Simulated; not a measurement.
# I on Pt(111): change of the work function, part 2 of 6

Aim: the work function of Pt(111) at several coverages of I (top site), and the dipole that each adsorbate carries.

Plane-wave DFT, PBE, built-in PAW.

So far: The starting structure; The clean slab.

## (2) The clean slab (continued)

Running mean over 2.263 Å of the planar mean; the ramp of the sawtooth is left out. Electron's electrostatic potential energy less the Fermi level against z:

```
z (Å)  electron's electrostatic potential energy less the Fermi level (eV)
    4                                                                 5.67
    5                                                                 5.67
    6                                                                 5.61
    7                                                                 4.60
    8                                                                -4.97
    9                                                                -11.6
   10                                                                -12.1
   11                                                                -12.2
   12                                                                -11.8
   13                                                                -11.9
   14                                                                -11.8
   15                                                                -11.2
   16                                                                -11.3
   17                                                                -3.69
   18                                                                 4.90
   19                                                                 5.66
   20                                                                 5.70
   21                                                                 5.70
```

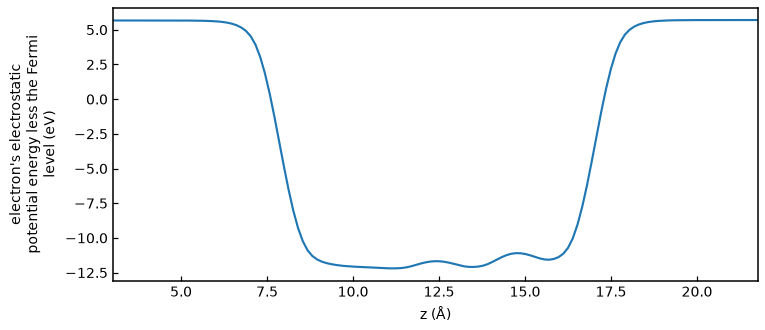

Electron's electrostatic potential energy less the Fermi level, plotted against z.

The relaxation took 4 steps and lowered the energy by 0.023 eV; the largest force on the free atoms ends at 3.5e-4 eV/Å.

The work function of the upper face is 5.70 eV.

## (3) The covered slab, k-mesh 4×4×1, coverage 0.111 ML

System of this step: Pt36I (I/Pt(111)). The cell holds 37 atoms: 36 Pt and 1 I. Its edges and angles: a = 8.316 Å, b = 8.316 Å, c = 27.793 Å, α = 90.0°, β = 90.0°, γ = 60.0°. Vacuum lies along c.

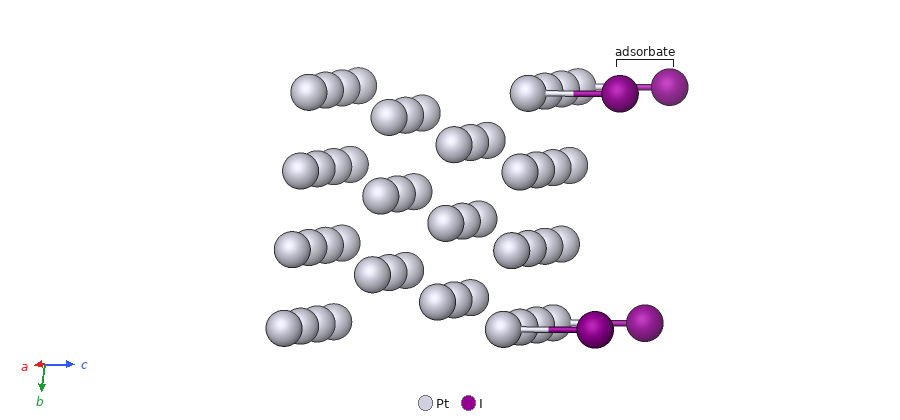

The cell of this step (platinum light grey, iodine purple). Some periodic images of atoms are drawn too.

The clean slab as it ended is repeated in the plane and the adsorbate is set on one face; the cell's size fixes the coverage, and the k-mesh shrinks with it to keep the sampling density about even. Adsorbate and upper layers relax, since the dipole depends on the height.

Contents of input.yaml:

```yaml
crystal:
  lattice:
    - [8.3155757468, 1.0e-10, 0.0]
    - [4.1577878733, 7.2014998438, 0.0]
    - [0.0, 0.0, 27.7929934536]
  atoms:
    - { symbol: Pt, position: [0.0, 0.0, 0.3238226215] }
    - { symbol: Pt, position: [0.1111111111, 0.1111111111, 0.4052536865] }
    - { symbol: Pt, position: [0.2222222222, 0.2222222222, 0.488251565] }
    - { symbol: Pt, position: [0.0, 0.0, 0.5722842874] }
    - { symbol: Pt, position: [0.0, 0.3333333333, 0.3238226215] }
    - { symbol: Pt, position: [0.1111111111, 0.4444444444, 0.4052536865] }
    - { symbol: Pt, position: [0.2222222222, 0.5555555556, 0.488251565] }
    - { symbol: Pt, position: [0.0, 0.3333333333, 0.5722842874] }
    - { symbol: Pt, position: [0.0, 0.6666666667, 0.3238226215] }
    - { symbol: Pt, position: [0.1111111111, 0.7777777778, 0.4052536865] }
    - { symbol: Pt, position: [0.2222222222, 0.8888888889, 0.488251565] }
    - { symbol: Pt, position: [0.0, 0.6666666667, 0.5722842874] }
    - { symbol: Pt, position: [0.3333333333, 0.0, 0.3238226215] }
    - { symbol: Pt, position: [0.4444444444, 0.1111111111, 0.4052536865] }
    - { symbol: Pt, position: [0.5555555556, 0.2222222222, 0.488251565] }
    - { symbol: Pt, position: [0.3333333333, 0.0, 0.5722842874] }
    - { symbol: Pt, position: [0.3333333333, 0.3333333333, 0.3238226215] }
    - { symbol: Pt, position: [0.4444444444, 0.4444444444, 0.4052536865] }
    - { symbol: Pt, position: [0.5555555556, 0.5555555556, 0.488251565] }
    - { symbol: Pt, position: [0.3333333333, 0.3333333333, 0.5722842874] }
    - { symbol: Pt, position: [0.3333333333, 0.6666666667, 0.3238226215] }
    - { symbol: Pt, position: [0.4444444444, 0.7777777778, 0.4052536865] }
    - { symbol: Pt, position: [0.5555555556, 0.8888888889, 0.488251565] }
    - { symbol: Pt, position: [0.3333333333, 0.6666666667, 0.5722842874] }
    - { symbol: Pt, position: [0.6666666667, 0.0, 0.3238226215] }
    - { symbol: Pt, position: [0.7777777778, 0.1111111111, 0.4052536865] }
    - { symbol: Pt, position: [0.8888888889, 0.2222222222, 0.488251565] }
    - { symbol: Pt, position: [0.6666666667, 0.0, 0.5722842874] }
    - { symbol: Pt, position: [0.6666666667, 0.3333333333, 0.3238226215] }
    - { symbol: Pt, position: [0.7777777778, 0.4444444444, 0.4052536865] }
    - { symbol: Pt, position: [0.8888888889, 0.5555555556, 0.488251565] }
    - { symbol: Pt, position: [0.6666666667, 0.3333333333, 0.5722842874] }
    - { symbol: Pt, position: [0.6666666667, 0.6666666667, 0.3238226215] }
    - { symbol: Pt, position: [0.7777777778, 0.7777777778, 0.4052536865] }
    - { symbol: Pt, position: [0.8888888889, 0.8888888889, 0.488251565] }
    - { symbol: Pt, position: [0.6666666667, 0.6666666667, 0.5722842874] }
    - { symbol: I, position: [0.0, 0.0, 0.6761773785] }
kpoints:
  mp_grid: { grid: [4, 4, 1] }
hamiltonian:
  xc: pbe
scf:
  occupations: { method: fermi_dirac, width: 0.1 }
  convergence: { dr2_threshold: 1.0e-08 }
efield:
  axis: 3
  dipole_correction: true
  ramp_position: 0.97
  ramp_width: 0.06
relax:
  f_tol: 0.02
  max_steps: 60
  constraints:
    - { sites: [0, 1, 4, 5, 8, 9, 12, 13, 16, 17, 20, 21, 24, 25, 28, 29, 32, 33] }
output:
  bader: true
  write_potential: true
  write_density: true
  volumetric_format: npy
```

Command:

```bash
$ dft run input.yaml --threads 4 --pin off --max-ram 12288MiB --backend cpu --events-out ev --progress --plain --runs-dir out
```

Numbers of over 12 decimals in the logs are rounded to 6 here.

Log:

```text
[...]
Crystal: 37 atoms, lattice volume = 1664.373 Å³
Basis set: ecut = 420 eV, 32493 PW (Γ), exchange–correlation on 120×120×384 points (8 copies of the dense FFT grid, shifted against one another)
Bands: 399, of which v1, the nominal top of the filled ones, is band 333 counted from 1 (332 counted from 0)
Symmetry: 6 space group operations
[...]
k-points: 4 of 16 (time reversal used)
[...]
SCF iter   1: F=—  HF=-458332.533225 eV  |F-HF|=—  |Δ(HF+E_count)|=         —  Δρ=5.56e-3  dr2=3.53e0  ethr=1.77e-3  p=-0.073 e·Å  D=-7.88e-3 V/Å  ΔV_dip=0.22 eV  dr2_dipole=1.20e-1  V_vac-E_F(+/−)=5.47/5.25 eV  ⟨swp⟩=7.2  Hψ=6733  notcnv=0  defer=87
[...]
SCF iter  13: F=-458332.434683 eV  HF=-458332.434683 eV  |F-HF|=7.16e-9  |Δ(HF+E_count)|=   1.84e-8  Δρ=1.93e-7  dr2=2.03e-9  ethr=1.50e-12  p=-0.067 e·Å  D=-7.25e-3 V/Å  ΔV_dip=0.20 eV  dr2_dipole=1.32e-10  V_vac-E_F(+/−)=5.89/5.69 eV  ⟨swp⟩=8.0  Hψ=9281  notcnv=0
SCF 1 converged in 13 iterations: F = -458332.434683 eV  dr2 = 2.03e-9
[...]
relax step   1: F+E_penalty+E_count = -458332.43468279 eV  Δ(F+E_penalty+E_count) = +0.000e0 eV  max|allowed force component| = 1.371e0 eV/Å  Δτ_max = 0.0000 Å  (13 SCF iters, accepted)
[...]
SCF iter  12: F=-458332.658920 eV  HF=-458332.658920 eV  |F-HF|=4.89e-9  |Δ(HF+E_count)|=   2.56e-8  Δρ=2.02e-7  dr2=1.66e-9  ethr=1.50e-12  p=-0.001 e·Å  D=-6.24e-5 V/Å  ΔV_dip=0.00 eV  dr2_dipole=5.62e-12  V_vac-E_F(+/−)=5.69/5.68 eV  ⟨swp⟩=8.8  Hψ=9478  notcnv=0
SCF 2 converged in 12 iterations: F = -458332.658920 eV  dr2 = 1.66e-9
[...]
relax step   2: F+E_penalty+E_count = -458332.65892040 eV  Δ(F+E_penalty+E_count) = -2.242e-1 eV  max|allowed force component| = 8.124e-1 eV/Å  Δτ_max = 0.1955 Å  (12 SCF iters, accepted)
SCF iter   1: F=—  HF=-458332.656201 eV  |F-HF|=—  |Δ(HF+E_count)|=         —  Δρ=3.07e-3  dr2=4.41e-1  ethr=5.68e-4  p=-0.001 e·Å  D=-6.16e-5 V/Å  ΔV_dip=0.00 eV  dr2_dipole=1.36e-1  V_vac-E_F(+/−)=5.68/5.68 eV  ⟨swp⟩=6.5  Hψ=4334  notcnv=0  defer=91
[...]
SCF iter  12: F=-458332.618001 eV  HF=-458332.618001 eV  |F-HF|=9.02e-9  |Δ(HF+E_count)|=   3.89e-8  Δρ=3.41e-7  dr2=3.44e-9  ethr=1.50e-12  p=0.057 e·Å  D=6.25e-3 V/Å  ΔV_dip=-0.17 eV  dr2_dipole=1.71e-11  V_vac-E_F(+/−)=5.51/5.68 eV  ⟨swp⟩=9.0  Hψ=10037  notcnv=0
SCF 3 converged in 12 iterations: F = -458332.618001 eV  dr2 = 3.44e-9
[...]
relax step   3: F+E_penalty+E_count = -458332.61800144 eV  Δ(F+E_penalty+E_count) = +4.092e-2 eV  max|allowed force component| = 1.472e0 eV/Å  Δτ_max = 0.1564 Å  (12 SCF iters, rejected (line search))
[...]
relax step   4: F+E_penalty+E_count = -458332.69957954 eV  Δ(F+E_penalty+E_count) = -4.066e-2 eV  max|allowed force component| = 2.306e-1 eV/Å  Δτ_max = 0.0580 Å  (11 SCF iters, accepted)
SCF iter   1: F=—  HF=-458332.705104 eV  |F-HF|=—  |Δ(HF+E_count)|=         —  Δρ=3.97e-4  dr2=9.12e-3  ethr=9.60e-6  p=0.015 e·Å  D=1.62e-3 V/Å  ΔV_dip=-0.04 eV  dr2_dipole=3.30e-3  V_vac-E_F(+/−)=5.64/5.68 eV  ⟨swp⟩=5.0  Hψ=3743  notcnv=0  defer=79
[...]
SCF iter   9: F=-458332.702759 eV  HF=-458332.702759 eV  |F-HF|=1.41e-8  |Δ(HF+E_count)|=   2.65e-8  Δρ=3.45e-7  dr2=5.46e-9  ethr=1.50e-12  p=0.023 e·Å  D=2.55e-3 V/Å  ΔV_dip=-0.07 eV  dr2_dipole=1.46e-11  V_vac-E_F(+/−)=5.61/5.68 eV  ⟨swp⟩=9.0  Hψ=9898  notcnv=0
SCF 5 converged in 9 iterations: F = -458332.702759 eV  dr2 = 5.46e-9
relax step   5: F+E_penalty+E_count = -458332.70275858 eV  Δ(F+E_penalty+E_count) = -3.179e-3 eV  max|allowed force component| = 9.509e-3 eV/Å  Δτ_max = 0.0282 Å  (9 SCF iters, accepted)
NSCF: frozen V_eff on 4 k-points
[...]
WARN: The output density's exchange-correlation potential varies sharply where the density is thin. Do not read a vacuum level from v_tot or v_xc, or from such a field of the output density. On a cell that repeats whose density bears no net charge and no dipole along the vacuum's axis use v_es (v_loc + v_h of the components); under efield.dipole_correction with no amplitude use v_es + v_field, which holds any externa [...]
SCF converged after 9 iterations
Free energy (F): -458332.702759 eV
[...]
Internal energy: -458330.701738 eV  (E = F + TS)
E sigma→0 (E₀):  -458331.702248 eV
Entropy (-TS):   -2.001020 eV (-54.082 meV/atom)
Fermi energy:    4.045937 eV
Dipole field:    D = 0.002555 V/Å  (p = 0.023504 e·Å, saw-weighted, corrected)
Work function:   Φ+ = 5.6112 eV   Φ− = 5.6822 eV
[...]
--- Forces (eV/Å), atoms counted from 1 ---
  atom   1  Pt    -0.00000000     0.00000000    -0.50315764
  atom   2  Pt    -0.03434214    -0.01982744     0.55800023
  atom   3  Pt     0.00236233     0.00136389     0.00106319
  atom   4  Pt     0.00000000    -0.00000000    -0.00355173
  atom   5  Pt    -0.01316343     0.01695945    -0.48299403
  atom   6  Pt     0.00075582    -0.00043637     0.45584626
  atom   7  Pt     0.00000000    -0.00272778     0.00106319
  atom   8  Pt     0.00406807     0.00659243     0.00475272
  atom   9  Pt    -0.02126903     0.00292014    -0.48299403
  atom  10  Pt    -0.00000000     0.03965488     0.55800023
  atom  11  Pt     0.00631703    -0.00364714    -0.00681330
  atom  12  Pt    -0.00367518    -0.00681927     0.00475272
  atom  13  Pt     0.00810560    -0.01987959    -0.48299403
  atom  14  Pt    -0.00000000     0.00087274     0.45584626
  atom  15  Pt    -0.00236233     0.00136389     0.00106319
  atom  16  Pt     0.00774325     0.00022684     0.00475272
  atom  17  Pt    -0.00000000    -0.00000000    -0.46958082
  atom  18  Pt    -0.00075582    -0.00043637     0.45584626
  atom  19  Pt     0.00119401     0.00068936    -0.00136259
  atom  20  Pt     0.00000000    -0.00000000    -0.00355580
  atom  21  Pt     0.02126903     0.00292014    -0.48299403
  atom  22  Pt    -0.00030263     0.00017472     0.46663943
  atom  23  Pt     0.00000000    -0.00137872    -0.00136259
  atom  24  Pt     0.00367518    -0.00681927     0.00475272
  atom  25  Pt    -0.00810560    -0.01987959    -0.48299403
  atom  26  Pt     0.03434214    -0.01982744     0.55800023
  atom  27  Pt    -0.00000000     0.00729428    -0.00681330
  atom  28  Pt    -0.00774325     0.00022684     0.00475272
  atom  29  Pt     0.01316343     0.01695945    -0.48299403
  atom  30  Pt     0.00000000    -0.00034944     0.46663943
  atom  31  Pt    -0.00119401     0.00068936    -0.00136259
  atom  32  Pt    -0.00406807     0.00659243     0.00475272
  atom  33  Pt    -0.00000000     0.00000000    -0.57905650
  atom  34  Pt     0.00030263     0.00017472     0.46663943
  atom  35  Pt    -0.00631703    -0.00364714    -0.00681330
  atom  36  Pt     0.00000000     0.00000000    -0.00126920
  atom  37  I      0.00000000     0.00000000     0.00950936
  max |Σ_I F_I| component: 9.49e-6 eV/Å
--- Band table (eV) ---
  k-point 0: bands = [... 329 lower, 3.6650, 3.6855, 3.6890, 3.7043, 3.7086, 3.7086, 3.7391, 3.7549, ... 62 higher]
  k-point 1: bands = [... 329 lower, 3.9078, 3.9289, 3.9320, 3.9418, 4.0136, 4.0254, 4.0679, 4.1231, ... 62 higher]
  k-point 2: bands = [... 329 lower, 4.0195, 4.0511, 4.0556, 4.0613, 4.0670, 4.2154, 4.2733, 4.3545, ... 62 higher]
  k-point 3: bands = [... 329 lower, 3.9371, 4.0625, 4.1212, 4.1429, 4.1569, 4.1763, 4.1840, 4.2204, ... 62 higher]
--- Relaxed structure (5 steps of the walk, 4 accepted, 0 SCFs on fresh bases) ---
  F+E_penalty+E_count = -458332.70275858 eV   max|allowed force component| = 9.509e-3 eV/Å
  atoms:
    - { symbol: Pt, position: [0.0, 0.0, 0.323823] }
    - { symbol: Pt, position: [0.111111, 0.111111, 0.405254] }
    - { symbol: Pt, position: [0.222155, 0.222155, 0.488115] }
    - { symbol: Pt, position: [7.383464143753196e-19, 0, 0.574469] }
    - { symbol: Pt, position: [0.0, 0.3333333333, 0.323823] }
    - { symbol: Pt, position: [0.111111, 0.444444, 0.405254] }
    - { symbol: Pt, position: [0.222155, 0.555690, 0.488115] }
    - { symbol: Pt, position: [-0.000105786, 0.335158, 0.572097] }
    - { symbol: Pt, position: [0.0, 0.6666666667, 0.323823] }
    - { symbol: Pt, position: [0.111111, 0.7777777778, 0.405254] }
    - { symbol: Pt, position: [0.221377, 0.889312, 0.488777] }
    - { symbol: Pt, position: [-0.000105786, 0.664947, 0.572097] }
    - { symbol: Pt, position: [0.3333333333, 0, 0.323823] }
    - { symbol: Pt, position: [0.444444, 0.111111, 0.405254] }
    - { symbol: Pt, position: [0.555690, 0.222155, 0.488115] }
    - { symbol: Pt, position: [0.335158, -0.000105786, 0.572097] }
    - { symbol: Pt, position: [0.333333, 0.333333, 0.323823] }
    - { symbol: Pt, position: [0.444444, 0.444444, 0.405254] }
    - { symbol: Pt, position: [0.555531, 0.555531, 0.488050] }
    - { symbol: Pt, position: [0.333333, 0.333333, 0.572275] }
    - { symbol: Pt, position: [0.3333333333, 0.6666666667, 0.323823] }
    - { symbol: Pt, position: [0.4444444444, 0.7777777778, 0.405254] }
    - { symbol: Pt, position: [0.555531, 0.888938, 0.488050] }
    - { symbol: Pt, position: [0.335158, 0.664947, 0.572097] }
    - { symbol: Pt, position: [0.6666666667, 0.0, 0.323823] }
    - { symbol: Pt, position: [0.7777777778, 0.1111111111, 0.405254] }
    - { symbol: Pt, position: [0.889312, 0.221377, 0.488777] }
    - { symbol: Pt, position: [0.664947, -0.000105786, 0.572097] }
    - { symbol: Pt, position: [0.666667, 0.333333, 0.323823] }
    - { symbol: Pt, position: [0.777778, 0.4444444444, 0.405254] }
    - { symbol: Pt, position: [0.888938, 0.555531, 0.488050] }
    - { symbol: Pt, position: [0.664947, 0.335158, 0.572097] }
    - { symbol: Pt, position: [0.666667, 0.666667, 0.323823] }
    - { symbol: Pt, position: [0.777778, 0.7777777778, 0.405254] }
    - { symbol: Pt, position: [0.889312, 0.889312, 0.488777] }
    - { symbol: Pt, position: [0.666667, 0.666667, 0.572475] }
    - { symbol: I, position: [-2.9547899237133203e-18, 0, 0.667433] }
--- Bader charges: 37 sites ---
  site symbol  charge [e]  shift [e]
     0     Pt     -0.0434     0.0000
     1     Pt      0.0481     0.0000
     2     Pt      0.0389     0.0000
     3     Pt     -0.0578     0.0008
     4     Pt     -0.0433     0.0000
     5     Pt      0.0485     0.0000
     6     Pt      0.0389     0.0000
     7     Pt     -0.0297     0.0000
     8     Pt     -0.0432     0.0000
     9     Pt      0.0481     0.0000
    10     Pt      0.0212     0.0000
    11     Pt     -0.0297     0.0000
    12     Pt     -0.0433     0.0000
    13     Pt      0.0485     0.0000
    14     Pt      0.0389     0.0000
    15     Pt     -0.0296     0.0000
    16     Pt     -0.0416     0.0000
    17     Pt      0.0485     0.0000
    18     Pt      0.0414     0.0000
    19     Pt     -0.0382     0.0000
    20     Pt     -0.0433     0.0000
    21     Pt      0.0459     0.0000
    22     Pt      0.0414     0.0000
    23     Pt     -0.0296     0.0000
    24     Pt     -0.0433     0.0000
    25     Pt      0.0481     0.0000
    26     Pt      0.0213     0.0000
    27     Pt     -0.0297     0.0000
    28     Pt     -0.0432     0.0000
    29     Pt      0.0459     0.0000
    30     Pt      0.0414     0.0000
    31     Pt     -0.0297     0.0000
    32     Pt     -0.0429     0.0000
    33     Pt      0.0459     0.0000
    34     Pt      0.0213     0.0000
    35     Pt     -0.0389     0.0000
    36      I     -0.0318     0.0008
  estimated error of the sums over rays = 1.8e-4 e
```

Wall time 15 min (4 threads of Arm Neoverse V1, shared host); peak memory 8.9 GiB; 46 min of CPU time.

The steps of the relaxation:

```
step  energy less that of the first step (eV)  largest force component (eV/Å)
   1                                   0.0000                          1.3706
   2                                  -0.2242                          0.8124
   3                                  -0.1833                          1.4719
   4                                  -0.2649                          0.2306
   5                                  -0.2681                          0.0095
```

Relaxation step 3 was tried and not accepted.

Forces are held to the 6 operations that the run works with; a distortion that breaks them can't arise in this run.

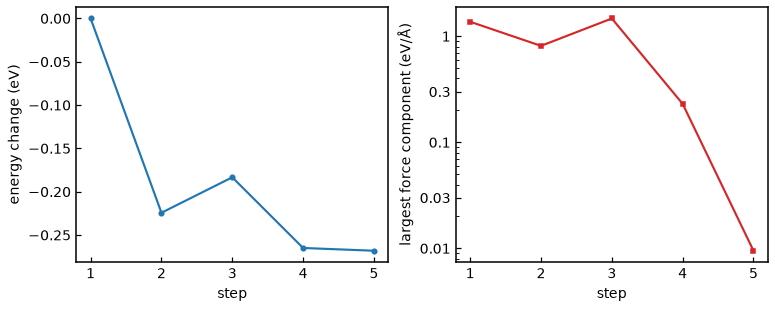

Energy and largest force along the relaxation.

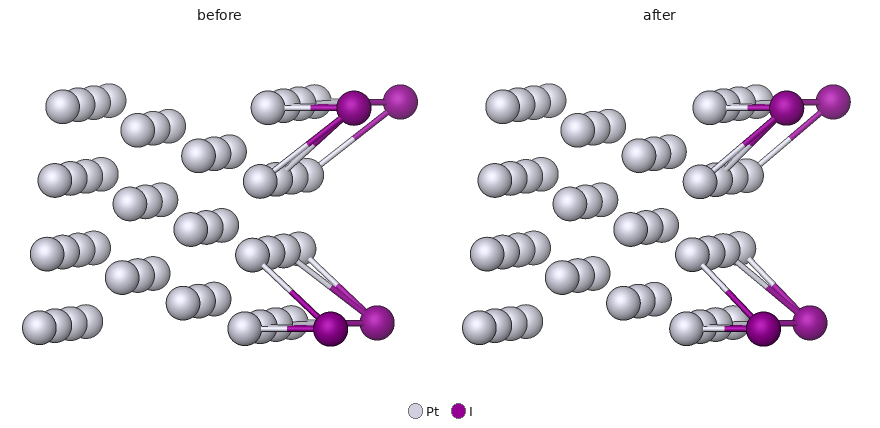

Before and after, at one scale.

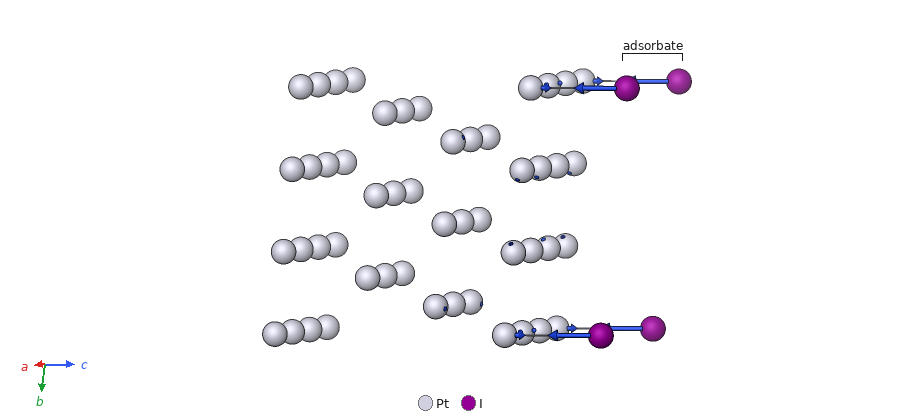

Displacements in the relaxation, exaggerated; the longest in the cell stands for 0.24 Å. Some periodic images of atoms are drawn too.

The atoms that moved most (Å):

```
atom      dx      dy      dz  length
 I37   0.000   0.000  -0.243   0.243
 Pt4   0.000   0.000   0.061   0.061
Pt35   0.005   0.003   0.015   0.016
Pt27   0.000  -0.006   0.015   0.016
Pt11  -0.005   0.003   0.015   0.016
Pt12  -0.008  -0.012  -0.005   0.016
Pt24   0.008  -0.012  -0.005   0.016
Pt28  -0.015  -0.001  -0.005   0.016
```

The relaxed structure:

```xyz
37
Lattice="8.3156 0.0000 0.0000 4.1578 7.2015 0.0000 0.0000 0.0000 27.7930" Properties=species:S:1:pos:R:3
Pt    0.0000    0.0000    9.0000
Pt    1.3859    0.8002   11.2632
Pt    2.7710    1.5999   13.5662
Pt    0.0000    0.0000   15.9662
Pt    1.3859    2.4005    9.0000
Pt    2.7719    3.2007   11.2632
Pt    4.1578    4.0018   13.5662
Pt    1.3926    2.4136   15.9003
Pt    2.7719    4.8010    9.0000
Pt    4.1578    5.6012   11.2632
Pt    5.5384    6.4044   13.5846
Pt    2.7638    4.7886   15.9003
Pt    2.7719    0.0000    9.0000
Pt    4.1578    0.8002   11.2632
Pt    5.5446    1.5999   13.5662
Pt    2.7866   -0.0008   15.9003
Pt    4.1578    2.4005    9.0000
Pt    5.5437    3.2007   11.2632
Pt    6.9293    4.0007   13.5644
Pt    4.1578    2.4005   15.9052
Pt    5.5437    4.8010    9.0000
Pt    6.9296    5.6012   11.2632
Pt    8.3156    6.4017   13.5644
Pt    5.5517    4.7886   15.9003
Pt    5.5437    0.0000    9.0000
Pt    6.9296    0.8002   11.2632
Pt    8.3156    1.5942   13.5846
Pt    5.5290   -0.0008   15.9003
Pt    6.9296    2.4005    9.0000
Pt    8.3156    3.2007   11.2632
Pt    9.7018    4.0007   13.5644
Pt    6.9229    2.4136   15.9003
Pt    8.3156    4.8010    9.0000
Pt    9.7015    5.6012   11.2632
Pt   11.0927    6.4044   13.5846
Pt    8.3156    4.8010   15.9108
I     0.0000    0.0000   18.5500
```

This step gave:

| Property | Result |
| --- | --- |
| energy at zero smearing | -458331.7022 eV |
| work function, upper face | 5.611 eV |
| work function, lower face | 5.682 eV |
| dipole along the normal | 0.02350 e·Å |
| step between the vacuum levels | -0.07101 eV |

(Part 2 of 6 ends here.)

[Logs are printed without paths, hosts, clocks, repeated set-up lines and the standing remarks that a program may print on its own settings, such as how far it seeks lower states.]

[Hosts, paths, dates, database ids (printed as entryN), source tags and the programs' standing remarks are cut or masked in the printed files.]

[Maps of the electrostatic potential energy from the program leave out the sawtooth potential of an applied field or a dipole correction, so their vacuum need not be flat; planar profiles and work functions include it.]
